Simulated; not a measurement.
# Band structure of YCl₃ monolayer

YCl₃ monolayer, with a = 6.861 Å in the plane. The bands below were calculated with the PBE functional (a plane-wave cutoff of 420 eV and 6 × 6 × 1 k-points). Zero is the top of the valence band.

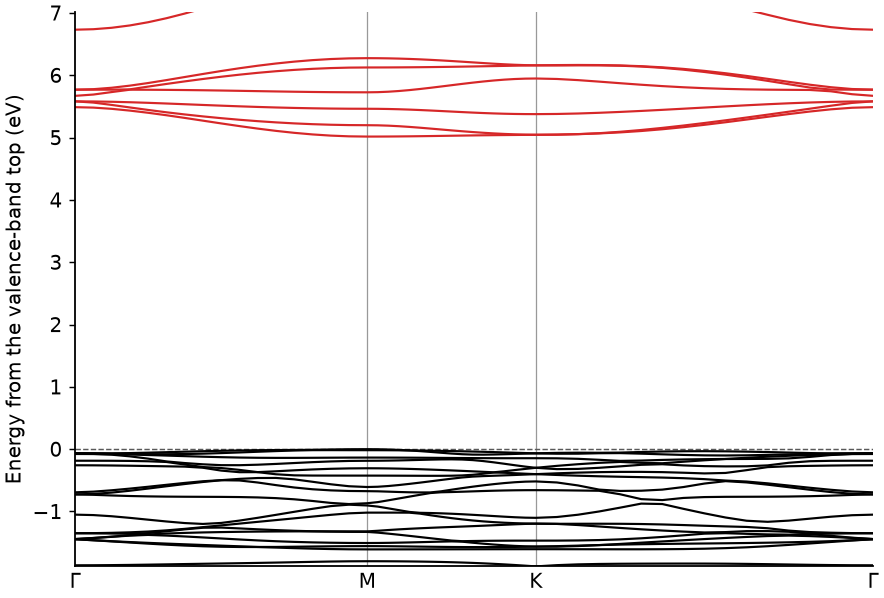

**Where on the path is the highest filled state?** At M.

**Where is the bottom of the conduction band?** At M.

**Is the gap on this path direct, and how large is it?** Direct, 5.02 eV.

PBE as a rule gives too small a gap, so the measured one is probably larger.

Measured cost: 18 s on 2 threads of Intel Xeon 6975P-C (Granite Rapids), shared host (SCF, bands and DOS, PBE-D3(BJ), YCl3, 8 atoms, k-mesh 6×6×1, cutoff 420 eV).
